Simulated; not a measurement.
# Decaying states in the gap of SrPbBrN

Wanted: the relaxed cell of SrPbBrN, its band edges and its decay constants. It is built by putting Pb for part of the Sr in the Sr2BrN structure of space group R-3m, with the volume rescaled by atomic radii. The parent structure comes from the Materials Project.

Method: r2SCAN DFT, plane waves, PAW files, in the first sound run; inputs show where later runs differ.

The structure was built from a prototype and need not be the compound's stable phase.

## Step 1: Starting point

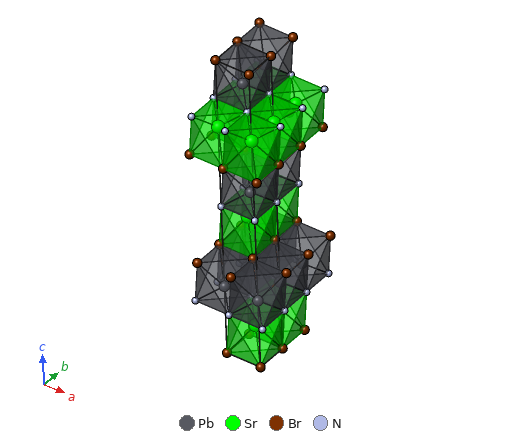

The starting structure, seen slightly off an axis (lead dark grey, strontium green, bromine brown, nitrogen light blue). 1×2×1 cells are drawn. This picture shows the conventional cell, with its axes. Bonds to atoms that aren't drawn are left out. Some periodic images of atoms are drawn too.

Structure file:

```
Pb Sr Br N
1.0
     1.86244    1.07528    6.92889
    -1.86244    1.07528    6.92889
     0.00000   -2.15056    6.92889
Pb Sr Br N
1 1 1 1
Direct
  0.77262 0.77262 0.77262
  0.22738 0.22738 0.22738
  0.00000 0.00000 0.00000
  0.50000 0.50000 0.50000
```

## Step 2: Relaxing the new crystal

The substituted atoms don't fit the parent's cell, so cell and atoms relax together. A small smearing keeps the run stable in case the gap closes on the way.

Contents of input.yaml:

```yaml
crystal:
  lattice:
    - [1.8624384649, 1.075279349, 6.9288947703]
    - [-1.8624384649, 1.075279349, 6.9288947703]
    - [0.0, -2.1505586981, 6.9288947703]
  atoms:
    - { symbol: Pb, position: [0.77262485, 0.77262485, 0.77262485] }
    - { symbol: Sr, position: [0.22737515, 0.22737515, 0.22737515] }
    - { symbol: Br, position: [0.0, 0.0, 0.0] }
    - { symbol: "N", position: [0.5, 0.5, 0.5] }
kpoints:
  mp_grid: { grid: [6, 6, 6] }
scf:
  occupations: { method: gaussian, width: 0.03 }
hamiltonian:
  xc: r2scan
output:
  forces: true
  stress: true
relax:
  f_tol: 0.02
  max_steps: 60
  cell: {}
```

Run with:

```sh
dft run input.yaml --threads 2 --pin off --max-ram 4096MiB --backend cpu --events-out ev --progress --plain --runs-dir out
```

Numbers of over 12 decimals in the logs are rounded to 6 here.

Output:

```text
basis.fft_grid_basis auto: the FFT boxes are laid along the combinations [[1, 0, -1], [0, 1, -1], [0, 0, 1]] of the cell's own vectors, 3.725, 3.725 and 7.255 Å long. The dense box has 30×30×54 points. Along the cell's own vectors, as sized, it would have 54×54×54, 3.24 times as many. Of the 6 symmetry operations that the crystal satisfies within crystal.symmetry.tolerance (time reversal apart; of a slab, those that  [...]
Engine: dft, aarch64-unknown-linux-gnu
Pseudopotentials: kind: paw
Pseudopotential: Pb, paw, valence charge 14, recommended cutoff 500 eV (meta_gga), Pb.paw
Pseudopotential: Sr, paw, valence charge 10, recommended cutoff 500 eV (meta_gga), Sr.paw
Pseudopotential: Br, paw, valence charge 7, recommended cutoff 500 eV (meta_gga), Br.paw
Pseudopotential: N, paw, valence charge 5, recommended cutoff 500 eV (meta_gga), N.paw
Functional definition: r2SCAN
  parameter k0 = 0.174
  parameter k1 = 0.065
  parameter a1 = 4.9479
  exchange = r2scan_x(k0 = k0, k1 = k1, a1 = a1)
  correlation = r2scan_c
Crystal: 4 atoms, lattice volume = 83.257 Å³
Basis set: ecut = 500 eV, 2089 PW (Γ), FFT grids on a1−a3, a2−a3, a3, exchange–correlation on 120×120×216 points (64 copies of the dense FFT grid, shifted against one another)
Bands: 22, of which v1, the nominal top of the filled ones, is band 18 counted from 1 (17 counted from 0)
Symmetry: 6 space group operations
Space group: R3m (ITA 160), of the structure as read, at distance tolerance 4.4e-5 Å
k-points: 32 of 216 (time reversal used)
Non-local potential: Pb, projectors of the file, l = 0: 2, l = 1: 2, l = 2: 2, l = 3: 2
Non-local potential: Sr, projectors of the file, l = 0: 3, l = 1: 2, l = 2: 2
Non-local potential: Br, projectors of the file, l = 0: 2, l = 1: 2, l = 2: 2
Non-local potential: N, projectors of the file, l = 0: 2, l = 1: 2, l = 2: 1
PAW form: soft (Blöchl's): semilocal exchange-correlation on the pseudo side does not see the compensation charge
PAW frozen core: Pb, regenerated for the run's functional (the file was generated under x = pbe(κ = 0.804, μ = 0.219515), c = pbe(β = 0.066725))
PAW frozen core: Sr, regenerated for the run's functional (the file was generated under x = pbe(κ = 0.804, μ = 0.219515), c = pbe(β = 0.066725))
PAW frozen core: Br, regenerated for the run's functional (the file was generated under x = pbe(κ = 0.804, μ = 0.219515), c = pbe(β = 0.066725))
PAW frozen core: N, regenerated for the run's functional (the file was generated under x = pbe(κ = 0.804, μ = 0.219515), c = pbe(β = 0.066725))
PAW one-centre angular grid: Pb, 590 points (default); XC on 160 Gauss nodes
PAW one-centre angular grid: Sr, 302 points (default); XC on 160 Gauss nodes
PAW one-centre angular grid: Br, 302 points (default); XC on 160 Gauss nodes
PAW one-centre angular grid: N, 302 points (default); XC on 160 Gauss nodes
Initial density: superposition of atomic densities (neutral atoms: chi_scale 0, normalization atom), corrected by the library's trained network
Initial wavefunctions: pseudopotential atomic-orbital guess
Functional: x = r2scan, c = r2scan; τ floored in thin density (d = 2e-4 eV/Å³)
SCF iter   1: F=—  HF=-18656.654551 eV  |F-HF|=—  |Δ(HF+E_count)|=         —  Δρ=5.84e-3  dr2=3.10e-2  dr2_τ=5.72e-2  ethr=1.77e-3  ⟨swp⟩=8.9  Hψ=4566  notcnv=0
preconditioner: auto → Resta (q_TF=auto, 2.372 Å⁻¹)  ε∞=3.4  [insulator: Δε(μ)=2.287 eV  Ē_g=15.230 eV  σ=0.030 eV  W_gap=1.00  n_scr=22 (ndim 8)  ℏωp=23.7 eV  f_vac=0.000  D(μ)=0.00/eV (n_scr^D=0)  ε∞_Penn≈3.4]
SCF iter   2: F=—  HF=-18656.753166 eV  |F-HF|=—  |Δ(HF+E_count)|=   9.86e-2  Δρ=3.33e-3  dr2=1.13e-2  dr2_τ=7.46e-4  ethr=8.61e-5  ⟨swp⟩=3.0  Hψ=1758  notcnv=0
SCF iter   3: F=—  HF=-18656.752234 eV  |F-HF|=—  |Δ(HF+E_count)|=   9.32e-4  Δρ=2.20e-3  dr2=3.31e-3  dr2_τ=5.90e-4  ethr=3.15e-5  ⟨swp⟩=2.0  Hψ=1085  notcnv=0
SCF iter   4: F=—  HF=-18656.752045 eV  |F-HF|=—  |Δ(HF+E_count)|=   1.89e-4  Δρ=5.55e-4  dr2=2.21e-4  dr2_τ=2.41e-5  ethr=9.19e-6  ⟨swp⟩=2.2  Hψ=1041  notcnv=0
SCF iter   5: F=—  HF=-18656.752100 eV  |F-HF|=—  |Δ(HF+E_count)|=   5.50e-5  Δρ=1.60e-4  dr2=2.31e-5  dr2_τ=8.07e-7  ethr=6.14e-7  ⟨swp⟩=2.0  Hψ=942  notcnv=0
SCF iter   6: F=—  HF=-18656.752110 eV  |F-HF|=—  |Δ(HF+E_count)|=   1.06e-5  Δρ=3.80e-5  dr2=1.54e-6  dr2_τ=1.26e-7  ethr=6.42e-8  ⟨swp⟩=2.0  Hψ=946  notcnv=0
SCF iter   7: F=-18656.752110 eV  HF=-18656.752110 eV  |F-HF|=1.51e-8  |Δ(HF+E_count)|=   1.98e-7  Δρ=7.49e-6  dr2=4.84e-8  dr2_τ=4.58e-9  ethr=2.78e-10  ⟨swp⟩=4.4  Hψ=3815  notcnv=0
SCF 1 converged in 7 iterations: F = -18656.752110 eV  dr2 = 4.84e-8
  greatest PAW one-centre occupation: 0.989 electrons in one spin orbital (limit 2), on the Sr atom at site 1 (counted from 0), in its partial waves of l = 0
relax step   1: F+E_penalty+E_count = -18656.75211032 eV  Δ(F+E_penalty+E_count) = +0.000e0 eV  max|allowed force component| = 1.386e0 eV/Å  Δτ_max = 0.0000 Å  P = +11.508 GPa  Ω = 83.257 Å³  (7 SCF iters, dr2 threshold 1.00e-7 eV, accepted)
Crystal: 4 atoms, lattice volume = 92.282 Å³
Basis set: ecut = 500 eV, 2289 PW (Γ), FFT grids on a1−a3, a2−a3, a3, exchange–correlation on 120×120×216 points (64 copies of the dense FFT grid, shifted against one another)
Initial density: handed on by an earlier stage of this run
Initial wavefunctions: those handed on with the density
SCF iter   1: F=—  HF=-18656.862230 eV  |F-HF|=—  |Δ(HF+E_count)|=         —  Δρ=2.09e-2  dr2=1.14e0  dr2_τ=6.69e-1  ethr=3.10e-3  ⟨swp⟩=9.7  Hψ=4217  notcnv=0
automatic band count: iteration 1 solves 21 bands in place of 22: the levels show a gap, and the empty bands left out lie too high to hold charge; the band table lists the bands solved (type scf.n_extra_bands for more)
preconditioner: auto → Resta (q_TF=auto, 2.332 Å⁻¹)  ε∞=3.4  [insulator: Δε(μ)=1.655 eV  Ē_g=14.500 eV  σ=0.030 eV  W_gap=1.00  n_scr=22 (ndim 8)  ℏωp=22.5 eV  f_vac=0.007  D(μ)=0.00/eV (n_scr^D=0)  ε∞_Penn≈3.4]
SCF iter   2: F=—  HF=-18657.302376 eV  |F-HF|=—  |Δ(HF+E_count)|=   4.40e-1  Δρ=1.36e-2  dr2=1.85e-1  dr2_τ=5.61e-2  ethr=3.10e-3  ⟨swp⟩=3.1  Hψ=1314  notcnv=0
SCF iter   3: F=—  HF=-18657.273500 eV  |F-HF|=—  |Δ(HF+E_count)|=   2.89e-2  Δρ=2.63e-3  dr2=2.47e-2  dr2_τ=1.24e-3  ethr=5.14e-4  ⟨swp⟩=2.4  Hψ=1251  notcnv=0
SCF iter   4: F=—  HF=-18657.269237 eV  |F-HF|=—  |Δ(HF+E_count)|=   4.26e-3  Δρ=1.43e-3  dr2=2.36e-3  dr2_τ=1.49e-4  ethr=6.85e-5  ⟨swp⟩=3.0  Hψ=1035  notcnv=0
SCF iter   5: F=—  HF=-18657.269078 eV  |F-HF|=—  |Δ(HF+E_count)|=   1.59e-4  Δρ=3.73e-4  dr2=2.80e-4  dr2_τ=1.65e-5  ethr=6.55e-6  ⟨swp⟩=2.2  Hψ=1037  notcnv=0
[...]
SCF iter   4: F=—  HF=-18657.346754 eV  |F-HF|=—  |Δ(HF+E_count)|=   3.75e-4  Δρ=9.91e-4  dr2=1.18e-3  dr2_τ=7.03e-5  ethr=8.88e-6  ⟨swp⟩=2.1  Hψ=809  notcnv=0
SCF iter   5: F=—  HF=-18657.346964 eV  |F-HF|=—  |Δ(HF+E_count)|=   2.09e-4  Δρ=7.52e-4  dr2=1.11e-3  dr2_τ=8.66e-5  ethr=3.27e-6  ⟨swp⟩=2.0  Hψ=1158  notcnv=0
SCF iter   6: F=—  HF=-18657.346824 eV  |F-HF|=—  |Δ(HF+E_count)|=   1.40e-4  Δρ=2.06e-4  dr2=8.45e-5  dr2_τ=8.34e-7  ethr=3.09e-6  ⟨swp⟩=2.0  Hψ=747  notcnv=0
SCF iter   7: F=—  HF=-18657.346823 eV  |F-HF|=—  |Δ(HF+E_count)|=   4.06e-7  Δρ=3.28e-5  dr2=1.94e-6  dr2_τ=3.24e-8  ethr=2.35e-7  ⟨swp⟩=2.2  Hψ=806  notcnv=0
SCF iter   8: F=-18657.346824 eV  HF=-18657.346824 eV  |F-HF|=2.06e-8  |Δ(HF+E_count)|=   3.57e-7  Δρ=5.38e-6  dr2=4.22e-8  dr2_τ=3.36e-9  ethr=1.11e-9  ⟨swp⟩=6.0  Hψ=2956  notcnv=0
SCF 3 converged in 8 iterations: F = -18657.346824 eV  dr2 = 4.22e-8
relax step   3: F+E_penalty+E_count = -18657.34682379 eV  Δ(F+E_penalty+E_count) = -7.772e-2 eV  max|allowed force component| = 5.292e-1 eV/Å  Δτ_max = 0.1056 Å  P = +0.458 GPa  Ω = 96.555 Å³  energy of the carried Pulay correction = -1.965e-3 eV  (8 SCF iters, dr2 threshold 4.00e-7 eV, accepted)
[... from here on, the SCF cycles and remarks between the steps are left out ...]
relax step   4: F+E_penalty+E_count = -18657.39083544 eV  Δ(F+E_penalty+E_count) = -4.401e-2 eV  max|allowed force component| = 2.165e-1 eV/Å  Δτ_max = 0.0264 Å  P = -0.445 GPa  Ω = 97.575 Å³  energy of the carried Pulay correction = -2.104e-3 eV  (7 SCF iters, dr2 threshold 4.00e-7 eV, accepted)
relax step   5: F+E_penalty+E_count = -18657.39667685 eV  Δ(F+E_penalty+E_count) = -5.841e-3 eV  max|allowed force component| = 1.950e-1 eV/Å  Δτ_max = 0.0165 Å  P = -0.452 GPa  Ω = 97.872 Å³  energy of the carried Pulay correction = -2.144e-3 eV  (6 SCF iters, dr2 threshold 4.00e-7 eV, accepted)
relax step   6: F+E_penalty+E_count = -18657.40408076 eV  Δ(F+E_penalty+E_count) = -7.404e-3 eV  max|allowed force component| = 5.249e-2 eV/Å  Δτ_max = 0.0330 Å  P = -0.100 GPa  Ω = 97.740 Å³  energy of the carried Pulay correction = -2.126e-3 eV  (7 SCF iters, dr2 threshold 4.00e-7 eV, accepted)
relax step   7: F+E_penalty+E_count = -18657.40520100 eV  Δ(F+E_penalty+E_count) = -1.120e-3 eV  max|allowed force component| = 2.858e-2 eV/Å  Δτ_max = 0.0197 Å  P = -0.004 GPa  Ω = 98.079 Å³  energy of the carried Pulay correction = -2.172e-3 eV  (7 SCF iters, dr2 threshold 1.72e-7 eV, accepted)
relax step   8: F+E_penalty+E_count = -18657.40526066 eV  Δ(F+E_penalty+E_count) = -5.965e-5 eV  max|allowed force component| = 4.416e-4 eV/Å  Δτ_max = 0.0021 Å  P = -0.005 GPa  Ω = 98.025 Å³  energy of the carried Pulay correction = -2.164e-3 eV  (6 SCF iters, dr2 threshold 5.11e-8 eV, accepted)
relax step   9: F+E_penalty+E_count = -18657.40945059 eV  Δ(F+E_penalty+E_count) = -4.190e-3 eV  max|allowed force component| = 8.024e-4 eV/Å  Δτ_max = 0.0000 Å  P = +0.036 GPa  Ω = 98.025 Å³  stress off target by 8.04e-2 GPa  SCF on the basis re-selected at this cell (its energy is not comparable with the rows above)  (7 SCF iters)
relax step  10: F+E_penalty+E_count = -18657.40947540 eV  Δ(F+E_penalty+E_count) = -2.481e-5 eV  max|allowed force component| = 5.077e-4 eV/Å  Δτ_max = 0.0022 Å  P = +0.008 GPa  Ω = 98.126 Å³  energy of the carried Pulay correction = -1.347e-5 eV  (6 SCF iters, dr2 threshold 1.62e-8 eV, accepted)
iter 1 solved again at ethr=1.60e-6 eV; its pass at ethr=3.10e-3 eV (dr2=5.77e-4 eV) is discarded
SCF iter   1: F=—  HF=-18657.409491 eV  |F-HF|=—  |Δ(HF+E_count)|=         —  Δρ=6.45e-6  dr2=1.37e-8  dr2_τ=4.32e-9  ethr=1.60e-6  ⟨swp⟩=3.5  Hψ=6515  notcnv=0
eigensolver tolerance schedule: the retry pair's looser diagonalisation over-reported the residual by 42108.28 of it (diagonalisation noise at an unbounded share of the residual, at the tolerance the schedule requests for it); recorded, not acted on — ethr = c·dr2/N_el stays at c = 1.0e-1
preconditioner: auto → Resta (q_TF=auto, 2.308 Å⁻¹)  ε∞=3.2  [insulator: Δε(μ)=1.940 eV  Ē_g=14.752 eV  σ=0.030 eV  W_gap=1.00  n_scr=22 (ndim 8)  ℏωp=21.9 eV  f_vac=0.009  D(μ)=0.00/eV (n_scr^D=0)  ε∞_Penn≈3.2]
SCF iter   2: F=—  HF=-18657.409489 eV  |F-HF|=—  |Δ(HF+E_count)|=   2.16e-6  Δρ=3.38e-6  dr2=3.64e-9  dr2_τ=4.78e-9  ethr=3.81e-11  ⟨swp⟩=4.5  Hψ=2171  notcnv=0
SCF iter   3: F=—  HF=-18657.409489 eV  |F-HF|=—  |Δ(HF+E_count)|=   2.22e-8  Δρ=1.99e-6  dr2=1.25e-9  dr2_τ=9.11e-10  ethr=1.01e-11  ⟨swp⟩=2.1  Hψ=887  notcnv=0
SCF iter   4: F=—  HF=-18657.409489 eV  |F-HF|=—  |Δ(HF+E_count)|=   1.18e-8  Δρ=7.63e-7  dr2=7.87e-10  dr2_τ=1.17e-10  ethr=3.48e-12  ⟨swp⟩=2.0  Hψ=1247  notcnv=0
SCF iter   5: F=—  HF=-18657.409489 eV  |F-HF|=—  |Δ(HF+E_count)|=  3.42e-10  Δρ=3.85e-7  dr2=8.95e-11  dr2_τ=5.12e-11  ethr=2.19e-12  ⟨swp⟩=2.0  Hψ=867  notcnv=0
SCF iter   6: F=-18657.409489 eV  HF=-18657.409489 eV  |F-HF|=2.55e-11  |Δ(HF+E_count)|=  2.58e-10  Δρ=1.14e-7  dr2=7.57e-12  dr2_τ=3.05e-12  ethr=1.00e-12  ⟨swp⟩=5.0  Hψ=2719  notcnv=0
SCF 11 converged in 6 iterations: F = -18657.409489 eV  dr2 = 7.57e-12
relax step  11: F+E_penalty+E_count = -18657.40948917 eV  Δ(F+E_penalty+E_count) = -1.377e-5 eV  max|allowed force component| = 4.954e-4 eV/Å  Δτ_max = 0.0000 Å  P = +0.008 GPa  Ω = 98.126 Å³  stress off target by 1.13e-2 GPa  SCF on the basis re-selected at this cell (its energy is not comparable with the rows above)  (6 SCF iters)
basis re-selected at this cell: Δ(F+E_penalty+E_count) = -1.377e-5 eV, ΔP = -0.000 GPa vs the last step (what re-selecting the basis moved, of the pressure what is left beyond the Pulay correction that the steps carried, after the strain that the cell walked since its last selection, with what the two solves' SCF thresholds leave and, on support functions, any second-order correction that the steps lacked; it is no m [...]
SCF converged after 6 iterations
Free energy (F): -18657.409489 eV
Harris-Foulkes:  -18657.409489 eV  (|F-HF|=2.55e-11)
Internal energy: -18657.409489 eV  (E = F + TS)
E sigma→0 (E₀):  -18657.409489 eV
Fermi energy:    8.004183 eV
--- Per-component energies (eV) ---
  E_band       = -172.276532
  E_kinetic    = 796.605568
  E_local      = -2429.394644  (includes V_loc(G=0)·N_el)
  E_nonlocal   = 667.422114
  E_hartree    = 848.832782
  E_xc         = -683.605493
  E_vxc        = -523.495242  (∫ρ·V_xc dr)
  E_paw        = -15546.170478  (= ΣΔE_a)
  E_vpaw       = -411.750040  (= ΣTr[D̂ρ^β])
  E_aug_tail   = 0.000035  (compensation charges beyond the density's cutoff)
  E_vtau       = 30.670102  (kinetic-family band-sum trace: ∫τ·v_τ [+ j·A + Jᵃ·Aᵃ] dr)
  E_ewald      = -2311.731081
  E_core_change = 0.631708  (= ΣΔE_core)
  E_smearing   = -0.000000  (= −TS)
  E_closure    = 0.000000  (closes the sum)
  Σ components = -18657.409489   (vs F -18657.409489, Δ=0.00e0)
--- Forces (eV/Å), atoms counted from 1 ---
  atom   1  Pb     0.00000000    -0.00000000     0.00037527
  atom   2  Sr     0.00000000    -0.00000000     0.00046568
  atom   3  Br    -0.00000000     0.00000000    -0.00034076
  atom   4  N      0.00000000     0.00000000    -0.00049384
  max |Σ_I F_I| component: 6.35e-6 eV/Å
--- Stress (GPa, compression-positive) ---
        0.006750       0.000000       0.000000
        0.000000       0.006750      -0.000000
        0.000000      -0.000000       0.011284
  P = ⅓ Tr σ = 0.0083 GPa (0.083 kbar)
--- Relaxed structure (9 steps of the walk, 9 accepted, 2 SCFs on fresh bases) ---
  F+E_penalty+E_count = -18657.40948917 eV   max|allowed force component| = 4.954e-4 eV/Å   (the final SCF, on the basis selected at the relaxed cell)
  cell:  # Å, volume = 98.1258 Å³
    - [1.906342, 1.100627, 7.794555]
    - [-1.906342, 1.100627, 7.794555]
    - [-3.752176084437986e-18, -2.201254, 7.794555]
  atoms:
    - { symbol: Pb, position: [0.780244, 0.780244, 0.780244] }
    - { symbol: Sr, position: [0.230293, 0.230293, 0.230293] }
    - { symbol: Br, position: [-0.013304, -0.013304, -0.013304] }
    - { symbol: N, position: [0.502767, 0.502767, 0.502767] }
```

Run time: 78 s. Hardware: 2 threads of Arm Neoverse V2, shared host; peak memory 0.58 GiB.

Relaxation path:

| step | energy less that of the first step (eV) | largest force component (eV/Å) | pressure (GPa) | volume (Å³) |
| --- | --- | --- | --- | --- |
| 1 | 0.0000 | 1.3859 | 11.51 | 83.26 |
| 2 | -0.5170 | 0.8354 | 2.11 | 92.28 |
| 3 | -0.5947 | 0.5292 | 0.46 | 96.56 |
| 4 | -0.6387 | 0.2165 | -0.44 | 97.57 |
| 5 | -0.6446 | 0.1950 | -0.45 | 97.87 |
| 6 | -0.6520 | 0.0525 | -0.10 | 97.74 |
| 7 | -0.6531 | 0.0286 | 0.00 | 98.08 |
| 8 | -0.6532 | 0.0004 | -0.01 | 98.02 |
| 9* | -0.6573 | 0.0008 | 0.04 | 98.02 |
| 10 | -0.6574 | 0.0005 | 0.01 | 98.13 |
| 11* | -0.6574 | 0.0005 | 0.01 | 98.13 |

Relaxation steps marked * repeat the geometry before them on a plane-wave basis chosen anew for their cell, so energy and pressure can jump there.

Forces are held to the 6 operations that the run works with; a distortion that breaks them can't arise in this run.

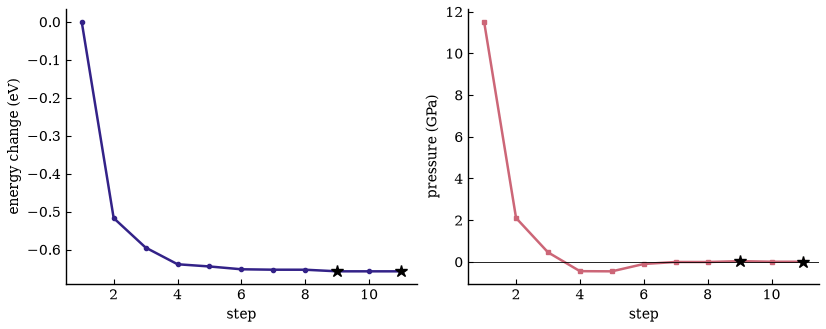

Energy and pressure along the relaxation. Stars mark steps on a basis chosen anew.

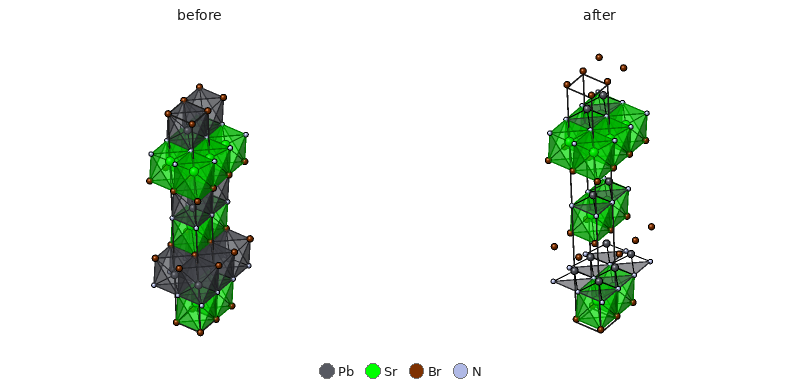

Before and after, at one scale. Bonds to atoms that aren't drawn are left out.

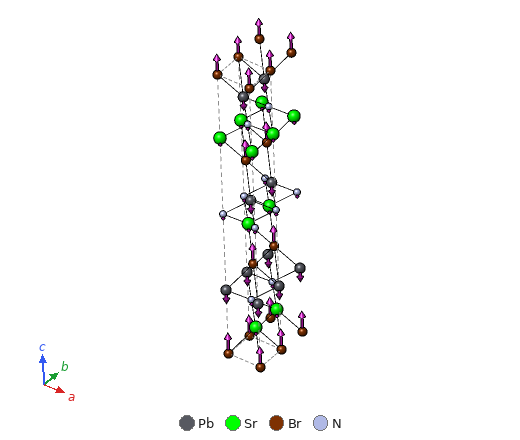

Displacements in the relaxation, exaggerated, measured against the changing cell; the longest in the cell stands for 0.31 Å. Bonds to atoms that aren't drawn are left out. 1×2×1 conventional cells are drawn. Some periodic images of atoms are drawn too.

| cell as run | before | after | change |
| --- | --- | --- | --- |
| a (Å) | 7.255 | 8.099 | +11.6 % |
| b (Å) | 7.255 | 8.099 | +11.6 % |
| c (Å) | 7.255 | 8.099 | +11.6 % |
| α (°) | 29.75 | 27.23 | -8.5 % |
| β (°) | 29.75 | 27.23 | -8.5 % |
| γ (°) | 29.75 | 27.23 | -8.5 % |
| volume (Å³/atom) | 20.81 | 24.53 | +17.9 % |

The atoms that moved most (Å, as changes of fractional coordinates times the final cell):

| atom | dx | dy | dz | length |
| --- | --- | --- | --- | --- |
| Br3 | 0.000 | 0.000 | -0.311 | 0.311 |
| Pb1 | 0.000 | 0.000 | 0.178 | 0.178 |
| Sr2 | 0.000 | 0.000 | 0.068 | 0.068 |
| N4 | 0.000 | 0.000 | 0.065 | 0.065 |

Final coordinates:

```xyz
4
Lattice="1.9063 1.1006 7.7946 -1.9063 1.1006 7.7946 0.0000 -2.2013 7.7946" Properties=species:S:1:pos:R:3 pbc="T T T"
Pb    0.0000    0.0000   18.2450
Sr    0.0000    0.0000    5.3851
Br    0.0000    0.0000   -0.3111
N     0.0000    0.0000   11.7565
```

Numbers from this step:

```
free energy  : -18657.4095 eV
Fermi energy : 8.004 eV
pressure     : 0.008262 GPa
```

The largest force component on a free atom ends at 5.0e-4 eV/Å.

(Continued in part 2 of 4.)

[Logs are printed without paths, hosts, clocks, repeated set-up lines and the standing remarks that a program may print on its own settings, such as how far it seeks lower states.]

[Hosts, paths, dates, database ids (printed as entryN), source tags and the programs' standing remarks are cut or masked in the printed files.]
